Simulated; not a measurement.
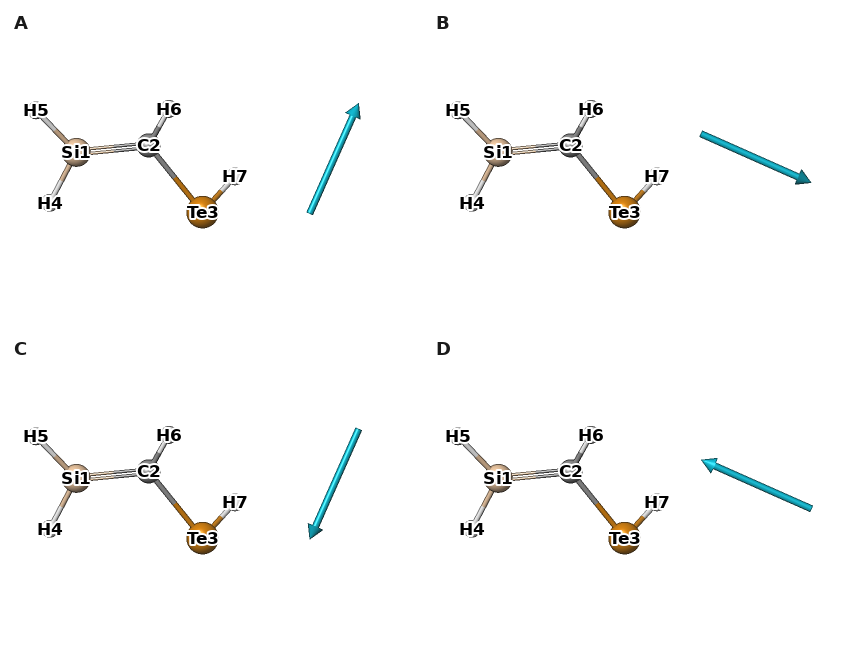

The same molecule four times, each with an arrow. Computed geometry: PBE0-D4/def2-TZVP optimisation. No frequency run is at hand to confirm it as a minimum. Level of theory: RKS PBE0-D4/def2-TZVP, core potentials on Te.

> Which arrow points along the dipole moment, from the negative to the positive end?

D. The dipole moment is 1.65 D; it points from the side of H7 to the side of H5 (the outermost atoms at the two ends).

Time and hardware: the PBE0-D4/def2-TZVP relaxation behind this (7 atoms in its input) took 24 s on 2 threads of Intel Xeon 6975P-C. The host was shared, so the time is rough. The program was a development build.
